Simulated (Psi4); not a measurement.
# HfN4H8 (SMILES N[Hf](N)(N)N): a chain of runs

Wanted: a structure relaxation (singlet HfN4H8, PBE0/def2-SVP), then a single-point energy (doublet [HfN4H8]+, UPBE0/def2-SVP), then a geometry optimisation (doublet [HfN4H8]+, UPBE0/def2-SVP) of H8HfN4. 

Program for the calculation: Psi4 1.11.

## (1) The system as given

HfN4H8: 13 atoms, total charge 0, spin state singlet. As SMILES, `N[Hf](N)(N)N`. The shape is that of a PBE0-D4/def2-TZVP optimisation. This is one conformer, not always the lowest. The run starts from this shape.

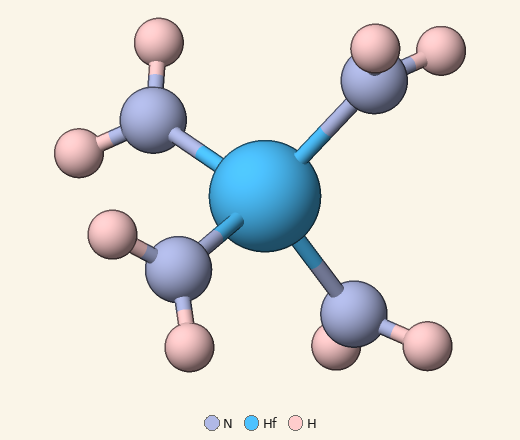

Viewed from a chosen angle; nitrogen light blue, hafnium blue, hydrogen pink.

## (2) A geometry optimisation at PBE0/def2-SVP (density fitting, core potential) (run 1)

Input file calc.inp:

```
memory 1600 mb

molecule m {
  0 1
  N     -1.892290     0.539860    -0.567300
  Hf     0.000170    -0.000190     0.000180
  N     -0.092830    -1.827950     0.920030
  N      1.218200    -0.104950    -1.643110
  N      0.766900     1.394050     1.289870
  H     -2.332080     1.439560    -0.439190
  H     -2.571790    -0.096310    -0.961490
  H     -0.819050    -2.103730     1.566890
  H      0.512350    -2.620290     0.761180
  H      0.933270    -0.115740    -2.611560
  H      2.228090    -0.081500    -1.605960
  H      0.882860     1.300200     2.288380
  H      1.166170     2.276990     1.002090
  symmetry c1
}

set globals {
  basis def2-SVP
}

e_tot, wfn = optimize('pbe0', return_wfn=True)
```

Started as:

```console
$ psi4 calc.inp calc.out -n 1
```

calc.out:

```text
Psi4 1.11 release

gradient() will perform analytic gradient computation.

   => Loading Basis Set <=

    Name: DEF2-SVP
    Role: ORBITAL
    Keyword: BASIS

    !!!  WARNING: ECP capability is in beta. Please check occupations closely.  !!!

         ---------------------------------------------------------
                                   SCF
                              RKS Reference
                        1 Threads,   1525 MiB Core
         ---------------------------------------------------------

  ==> Geometry <==

    Molecular point group: c1
    Full point group: C1

    Geometry (in Angstrom), charge = 0, multiplicity = 1:

       Center              X                  Y                   Z               Mass
    ------------   -----------------  -----------------  -----------------  -----------------
         N           -1.892413470475     0.539945538207    -0.567404873865    14.003074004430
         HF           0.000046529525    -0.000104461793     0.000075126135   179.946557000000
         N           -0.092953470475    -1.827864461793     0.919925126135    14.003074004430
[... 9 lines of this table left out ...]
         H            1.166046529525     2.277075538207     1.001985126135     1.007825032230

  Running in c1 symmetry.

  Rotational constants: A =      0.08662  B =      0.08464  C =      0.08464 [cm^-1]
  Rotational constants: A =   2596.74899  B =   2537.57305  C =   2537.29620 [MHz]
  Nuclear repulsion =  208.064739135954852

  Charge       = 0
  Multiplicity = 1
  Electrons    = 48
  Nalpha       = 24
  Nbeta        = 24

  ==> Algorithm <==

  SCF Algorithm Type is DF.
  DIIS enabled.
  MOM disabled.
  Fractional occupation disabled.
  Guess Type is SAD.
  Energy threshold   = 1.00e-08
  Density threshold  = 1.00e-08
  Integral threshold = 1.00e-12

  ==> Primary Basis <==

  Basis Set: DEF2-SVP
    Blend: DEF2-SVP
    Number of shells: 60
    Number of basis functions: 128
    Number of Cartesian functions: 137
    Spherical Harmonics?: true
    Max angular momentum: 3

  Core potential: DEF2-SVP
    Number of shells: 4
    Number of ECP primitives: 10
    Number of ECP core electrons: 60
    Max angular momentum: 3

  ==> DFT Potential <==

   => LibXC <=

    Version 7.1.2

   => Composite Functional: PBE0 <=

    PBE0 Hyb-GGA Exchange-Correlation Functional

    Deriv               =              1
    GGA                 =           TRUE
    Meta                =          FALSE

    Exchange Hybrid     =           TRUE
    MP2 Hybrid          =          FALSE

   => Exchange Functionals <=

    0.7500   Perdew, Burke & Ernzerhof

   => Exact (HF) Exchange <=

    0.2500               HF

   => Correlation Functionals <=

    1.0000   Perdew, Burke & Ernzerhof

   => LibXC Density Thresholds  <==

    XC_HYB_GGA_XC_PBEH:  1.00E-15

   => Molecular Quadrature <=

    Radial Scheme          =       TREUTLER
    Pruning Scheme         =           NONE
    Nuclear Scheme         =       TREUTLER

    Blocking Scheme        =         OCTREE
    BS radius alpha        =              1
    Pruning alpha          =              1
    Radial Points          =             75
    Spherical Points       =            302
    Total Points           =         281376
    Total Blocks           =           2114
    Max Points             =            256
    Max Functions          =            125
    Weights Tolerance      =       1.00E-15

   => Loading Basis Set <=

    Name: (DEF2-SVP AUX)
    Role: JKFIT
    Keyword: DF_BASIS_SCF

  ==> Integral Setup <==

  DFHelper Memory: AOs need 0.089 GiB; user supplied 0.440 GiB.
  SCF_SUBTYPE=INCORE selected. In-core MEM_DF algorithm will be used.
  Using in-core AOs.

  ==> MemDFJK: Density-Fitted J/K Matrices <==

    J tasked:                   Yes
    K tasked:                   Yes
    wK tasked:                   No
    Memory [MiB]:               450
    Algorithm:                 Core
    Schwarz Cutoff:           1E-12
    Mask sparsity (%):       3.0151
    Fitting Condition:        1E-10

   => Auxiliary Basis Set <=

  Basis Set: (DEF2-SVP AUX)
    Blend: DEF2-UNIVERSAL-JKFIT
    Number of shells: 193
    Number of basis functions: 679
    Number of Cartesian functions: 873
    Spherical Harmonics?: true
    Max angular momentum: 6

  Cached 100.0% of DFT collocation blocks in 0.678 [GiB].

  Minimum eigenvalue in the overlap matrix is 5.6120328986E-03.
  Reciprocal condition number of the overlap matrix is 1.1036830854E-03.
    Using symmetric orthogonalization.

  ==> Pre-Iterations <==

  SCF Guess: Superposition of Atomic Densities via on-the-fly atomic UHF (no occupation information).

   -------------------------
    Irrep   Nso     Nmo
   -------------------------
     A        128     128
   -------------------------
    Total     128     128
   -------------------------

  ==> Iterations <==

                           Total Energy        Delta E     RMS |[F,P]|

[... 2 lines left out ...]
   @DF-RKS iter   2:  -269.02544541815183    1.58869e+00   1.71801e-02 DIIS/ADIIS
[... 3 lines left out ...]
   @DF-RKS iter   6:  -271.55102596202369   -3.68634e-06   2.61855e-05 DIIS
[... 3 lines left out ...]
   @DF-RKS iter  10:  -271.55103113191473   -8.94147e-11   3.93748e-08 DIIS
[... 28 lines left out ...]
    Final Occupation by Irrep:
[... 11 lines left out ...]
    Two-Electron Energy =                 345.1849117253616441
[... 3 lines left out ...]
    Total Energy =                       -271.5510311319277434
[... 96 lines left out ...]
    Weights Tolerance      =       1.00E-15
[... 56 lines left out ...]
	  Convergence Criteria     1.00e-06 *    3.00e-04 *             o    1.20e-03 *             o~
[... 141 lines left out ...]
   @DF-RKS iter   0:  -271.52808256598752   -2.71528e+02   8.94275e-04
[... 3 lines left out ...]
   @DF-RKS iter   4:  -271.55151176844151   -6.03413e-08   1.67597e-06 DIIS
[... 3 lines left out ...]
   @DF-RKS iter   8:  -271.55151179624494   -3.46745e-12   4.90999e-09 DIIS
[... 17 lines left out ...]
    Nuclear Repulsion Energy =            207.2931048401469809
[... 3 lines left out ...]
    Empirical Dispersion Energy =           0.0000000000000000
[... 17 lines left out ...]
 Dipole Y            :         -0.0167006            0.0143708           -0.0023298
[... 93 lines left out ...]
	Measures of convergence in internal coordinates in au.
[... 96 lines left out ...]
                           Total Energy        Delta E     RMS |[F,P]|
[... 4 lines left out ...]
   @DF-RKS iter   3:  -271.55146516286669   -3.05725e-06   2.55640e-06 DIIS
[... 3 lines left out ...]
   @DF-RKS iter   7:  -271.55146521169718   -1.76215e-12   1.80024e-08 DIIS
[... 14 lines left out ...]
  @DF-RKS Final Energy:  -271.55146521169917
[... 6 lines left out ...]
    DFT Exchange-Correlation Energy =     -27.6742437996351747
[... 17 lines left out ...]
 Dipole X            :          0.0108515           -0.0104471            0.0004044
[... 92 lines left out ...]
	                                 ==> Convergence Check <==
[... 78 lines left out ...]
    Weights Tolerance      =       1.00E-15
[... 34 lines left out ...]
   @DF-RKS iter   2:  -271.55153103169101   -1.49419e-07   5.33133e-06 DIIS
[... 3 lines left out ...]
   @DF-RKS iter   6:  -271.55153131785931   -4.01883e-11   1.11628e-08 DIIS
[... 14 lines left out ...]
  @DF-RKS Final Energy:  -271.55153131786017
[... 6 lines left out ...]
    DFT Exchange-Correlation Energy =     -27.6736643955093875
[... 17 lines left out ...]
 Dipole X            :          0.0123447           -0.0117886            0.0005560
[... 92 lines left out ...]
	                                 ==> Convergence Check <==
[... 78 lines left out ...]
    Weights Tolerance      =       1.00E-15
[... 23 lines left out ...]
   @DF-RKS iter   2:  -271.55150806004497   -3.82090e-07   4.23128e-06 DIIS
[... 3 lines left out ...]
   @DF-RKS iter   6:  -271.55150819974409   -3.10081e-10   2.13688e-08 DIIS
[... 9 lines left out ...]
    Final Occupation by Irrep:
[... 11 lines left out ...]
    Two-Electron Energy =                 344.6882366034791971
[... 3 lines left out ...]
    Total Energy =                       -271.5515081997479570
[... 59 lines left out ...]
    Weights Tolerance      =       1.00E-15
[... 56 lines left out ...]
	  Convergence Criteria     1.00e-06 *    3.00e-04 *             o    1.20e-03 *             o
[... 92 lines left out ...]
   @DF-RKS iter   1:  -271.55155657153841   -8.11193e-05   6.01363e-06 DIIS
[... 3 lines left out ...]
   @DF-RKS iter   5:  -271.55155688868803   -1.37970e-09   8.04630e-08 DIIS
[... 3 lines left out ...]
  Energy and wave function converged.
[... 17 lines left out ...]
    One-Electron Energy =                -796.0718235453257421
[... 3 lines left out ...]
    VV10 Nonlocal Energy =                  0.0000000000000000
[... 17 lines left out ...]
 Dipole Z            :          0.0029943           -0.0021745            0.0008197
[... 97 lines left out ...]
	   Step    Total Energy     Delta E     Max Force     RMS Force      Max Disp      RMS Disp
[... 93 lines left out ...]
   @DF-RKS iter   0:  -271.55170646915491   -2.71552e+02   6.24660e-05
[... 3 lines left out ...]
   @DF-RKS iter   4:  -271.55155591286768   -1.22286e-08   2.36843e-07 DIIS
[... 3 lines left out ...]
  Energy and wave function converged.
[... 17 lines left out ...]
    Virtual:

      25A      0.013188    26A      0.023076    27A      0.042434
      28A      0.047885    29A      0.047898    30A      0.051696
      31A      0.081570    32A      0.081582    33A      0.093068
[... 31 lines of this table left out ...]
     127A     71.796606   128A    707.023190

    Final Occupation by Irrep:
              A
    DOCC [    24 ]
    NA   [    24 ]
    NB   [    24 ]

  @DF-RKS Final Energy:  -271.55155591331408

   => Energetics <=

    Nuclear Repulsion Energy =            207.5548906509919220
    One-Electron Energy =                -796.1238473995301774
    Two-Electron Energy =                 344.6912744998438143
    DFT Exchange-Correlation Energy =     -27.6738736646195989
    Empirical Dispersion Energy =           0.0000000000000000
    VV10 Nonlocal Energy =                  0.0000000000000000
    Total Energy =                       -271.5515559133140755

Computation Completed

Properties will be evaluated at   0.000000,   0.000000,   0.000000 [a0]

Properties computed using the SCF density matrix

 Multipole Moments:

 ------------------------------------------------------------------------------------
     Multipole            Electronic (a.u.)      Nuclear  (a.u.)        Total (a.u.)
 ------------------------------------------------------------------------------------

 L = 1.  Multiply by 2.5417464519 to convert [e a0] to [Debye]
 Dipole X            :          0.0124251           -0.0118624            0.0005627
 Dipole Y            :         -0.0138621            0.0127857           -0.0010764
 Dipole Z            :          0.0046450           -0.0038858            0.0007593
 Magnitude           :                                                    0.0014324

 ------------------------------------------------------------------------------------

	total time  =          8 seconds =       0.13 minutes

         ------------------------------------------------------------
                                   SCF GRAD
         ------------------------------------------------------------

  ==> Geometry <==

    Molecular point group: c1
    Full point group: C1

    Geometry (in Angstrom), charge = 0, multiplicity = 1:

       Center              X                  Y                   Z               Mass
    ------------   -----------------  -----------------  -----------------  -----------------
         N           -1.896562621059     0.540337745051    -0.560063513703    14.003074004430
         HF           0.000070312571    -0.000079356313     0.000029123132   179.946557000000
         N           -0.095974103272    -1.832841237038     0.914241415431    14.003074004430
[... 9 lines of this table left out ...]
         H            1.168801447795     2.281724343529     0.994431151594     1.007825032230

  Nuclear repulsion =  207.554890650991922

   => Molecular Quadrature <=

    Radial Scheme          =       TREUTLER
    Pruning Scheme         =           NONE
    Nuclear Scheme         =       TREUTLER

    Blocking Scheme        =         OCTREE
    BS radius alpha        =              1
    Pruning alpha          =              1
    Radial Points          =             75
    Spherical Points       =            302
    Total Points           =         281393
    Total Blocks           =           2126
    Max Points             =            256
    Max Functions          =            125
    Weights Tolerance      =       1.00E-15

  -Total Gradient:
     Atom            X                  Y                   Z
    ------   -----------------  -----------------  -----------------
       1       -0.000012612099    -0.000073314388    -0.000004344601
       2       -0.000023009751     0.000019769661    -0.000042875296
       3       -0.000078719954     0.000024985705     0.000024770461
[... 9 lines of this table left out ...]
      13        0.000030402386    -0.000042982387     0.000069269882

	total time  =          4 seconds =       0.07 minutes

    			-----------------------------------------

    			 OPTKING 3.0: for geometry optimizations

    			        with contributions from

    			-----------------------------------------

	                            ===> Fragment 1 <==

	 Z (Atomic Numbers)          Masses                          Geom
	       7.000000            14.003074         -3.58398393  1.02109035 -1.05836665
	      72.000000            179.946557         0.00013287 -0.00014996  0.00005503
	       7.000000            14.003074         -0.18136477 -3.46356797  1.72766589
[... 9 lines of this table left out ...]
	       1.000000             1.007825          2.20871463  4.31183410  1.87920253

	 - Coordinate -           - BOHR/RAD -       - ANG/DEG -
	 R(1,2)           =         3.874156           2.050115
	 R(1,6)           =         1.921739           1.016940
	 R(1,7)           =         1.924698           1.018506
[... 50 lines of this table left out ...]
	 D(5,2,4,11)      =         0.720650          41.290180

	        --- Internal Coordinate Step in ANG or DEG, aJ/ANG or AJ/DEG ---
	-------------------------------------------------------------------------------
	           Coordinate      Previous         Force          Change          New
	           ----------      --------        ------          ------        ------
	               R(1,2)       2.05011       -0.00024       -0.00002       2.05009
	               R(1,6)       1.01694        0.00014       -0.00000       1.01694
	               R(1,7)       1.01851        0.00032        0.00004       1.01855
[... 50 lines of this table left out ...]
	          D(5,2,4,11)      41.29018        0.00000        0.03678      41.32696
	-------------------------------------------------------------------------------

	                                 ==> Convergence Check <==

	Measures of convergence in internal coordinates in au.

	Criteria marked as inactive (o), active & met (*), and active & unmet ( ).

	----------------------------------------------------------------------------------------------
	   Step    Total Energy     Delta E     Max Force     RMS Force      Max Disp      RMS Disp
	----------------------------------------------------------------------------------------------
	  Convergence Criteria     1.00e-06 *    3.00e-04 *             o    1.20e-03 *             o
	----------------------------------------------------------------------------------------------
	     7    -271.55155591    9.75e-07 *    1.06e-04 *    4.11e-05 o    1.26e-03      5.65e-04 o  ~
	----------------------------------------------------------------------------------------------

Next Geometry in Ang
	Fragment 1 (Ang)

	    N  -1.8963009746   0.5409206348  -0.5598929034
	   Hf   0.0001357763  -0.0001647304   0.0001369699
	    N  -0.0954266662  -1.8330312506   0.9139868437
[... 9 lines of this table left out ...]
	    H   1.1676655051   2.2815208664   0.9940063737

    Final optimized geometry and variables:
    Molecular point group: c1
    Full point group: C1

    Geometry (in Angstrom), charge = 0, multiplicity = 1:

    N           -1.896562621059     0.540337745051    -0.560063513703
    HF           0.000070312571    -0.000079356313     0.000029123132
    N           -0.095974103272    -1.832841237038     0.914241415431
[... 9 lines of this table left out ...]
    H            1.168801447795     2.281724343529     0.994431151594

    Psi4 run time: 0:01:31.54

[set-up sections that repeat, and orbital energies of the middle runs, are left out above]
```

On the terminal:

```text
Optimizer: Optimization complete!
```

Wall time 93 s (1 thread of Intel Xeon Platinum 8488C (Sapphire Rapids), shared host); peak memory 1.1 GiB.

Step by step:

```csv
step,energy from the first frame kept (eV),largest force (eV/Å)
0,0.0000,0.3837
1,-0.0131,0.1104
2,-0.0118,0.0616
3,-0.0136,0.0228
4,-0.0130,0.0245
5,-0.0143,0.0117
6,-0.0143,0.0050
```

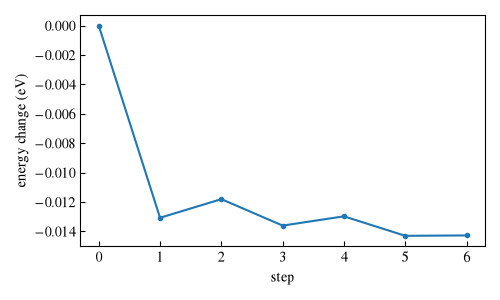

Energy along the run.

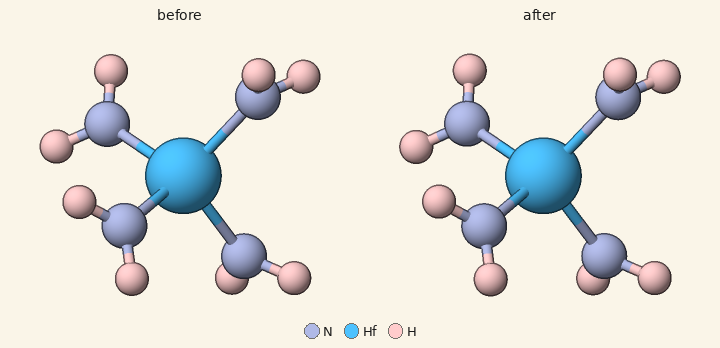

Before and after, at one scale.

After the run. Bond lengths: N1–Hf2 2.050 Å, Hf2–N3 2.050 Å, Hf2–N4 2.050 Å, Hf2–N5 2.050 Å, N1–H6 1.017 Å, N1–H7 1.019 Å, N3–H8 1.019 Å, N3–H9 1.017 Å, N4–H10 1.017 Å, N4–H11 1.019 Å, N5–H12 1.017 Å, N5–H13 1.019 Å. Some angles: N1–Hf2–N3 108.3°, N1–Hf2–N4 110.0°, N1–Hf2–N5 110.0°, N3–Hf2–N4 110.1°, N3–Hf2–N5 110.1°, N4–Hf2–N5 108.3°, Hf2–N1–H6 128.3°, Hf2–N1–H7 123.8°, Hf2–N3–H8 123.8°, Hf2–N3–H9 128.4°.

## (3) The doublet cation: a single-point energy at UPBE0/def2-SVP (density fitting, core potential) (run 2)

Input file calc.in:

```
memory 1.6 GB

molecule m {
  1 2
  N     -1.896439     0.540252    -0.559959
  Hf     0.000194    -0.000165     0.000134
  N     -0.095851    -1.832927     0.914346
  N      1.217805    -0.097851    -1.646416
  N      0.774191     1.391119     1.292043
  H     -2.358137     1.438234    -0.438996
  H     -2.573363    -0.105584    -0.962482
  H     -0.828031    -2.100679     1.569770
  H      0.501180    -2.643115     0.768264
  H      0.952070    -0.107121    -2.627984
  H      2.235079    -0.078779    -1.599998
  H      0.901660     1.315890     2.298159
  H      1.168925     2.281639     0.994536
  symmetry c1
}

set {
  reference uks
}

E, wfn = energy("pbe0/def2-SVP", return_wfn=True)
print_variables()
```

Started as:

```console
$ psi4 calc.in calc.out -n 1
```

calc.out (excerpt; [...] marks lines left out):

```text
[...]
    !!!  WARNING: ECP capability is in beta. Please check occupations closely.  !!!
[...]
  Running in c1 symmetry.
[...]
  Nuclear repulsion =  207.554879685581284
[...]
  Multiplicity = 2
[...]
  Nalpha       = 24
  Nbeta        = 23
[...]
    Number of basis functions: 128
[...]
   @DF-UKS iter   1:  -270.49074923432386   -3.16492e-01   1.00338e-02 DIIS/ADIIS
[...]
   @DF-UKS iter  19:  -271.24597792258106   -1.05130e-07   7.61966e-07 DIIS
[...]
   @S^2 Observed:                7.737357527E-01
[...]
    Orbital Energies [Eh]
    ---------------------
    Alpha Occupied:
       1A    -14.559386     2A    -14.559294     3A    -14.559039
       4A    -14.558930     5A     -2.658498     6A     -1.498027
       7A     -1.496609     8A     -1.495942     9A     -1.022754
      10A     -1.012236    11A     -1.011963    12A     -1.011580
      13A     -0.666050    14A     -0.663670    15A     -0.660420
      16A     -0.659939    17A     -0.594536    18A     -0.567137
      19A     -0.566625    20A     -0.565488    21A     -0.485461
      22A     -0.474416    23A     -0.464504    24A     -0.462742
    Alpha Virtual:
      25A     -0.172042    26A     -0.161283    27A     -0.149035
[...]
  @DF-UKS Final Energy:  -271.24597792258106
   => Energetics <=
    Nuclear Repulsion Energy =            207.5548796855812839
    One-Electron Energy =                -786.2435723051926288
    Two-Electron Energy =                 334.8738615269228376
    DFT Exchange-Correlation Energy =     -27.4311468298924837
    Empirical Dispersion Energy =           0.0000000000000000
    VV10 Nonlocal Energy =                  0.0000000000000000
    Total Energy =                       -271.2459779225810621
[...]
 Multipole Moments:
 ------------------------------------------------------------------------------------
     Multipole            Electronic (a.u.)      Nuclear  (a.u.)        Total (a.u.)
 ------------------------------------------------------------------------------------
 L = 1.  Multiply by 2.5417464519 to convert [e a0] to [Debye]
 Dipole X            :          0.0689358           -0.0118708            0.0570650
 Dipole Y            :          0.0290055            0.0127875            0.0417929
 Dipole Z            :         -0.0055120           -0.0038895           -0.0094014
 Magnitude           :                                                    0.0713544
[...]
```

Wall time 26 s (1 thread of Intel Xeon Platinum 8488C (Sapphire Rapids), shared host); peak memory 1 GiB.

(Part 1 of 2 ends here.)
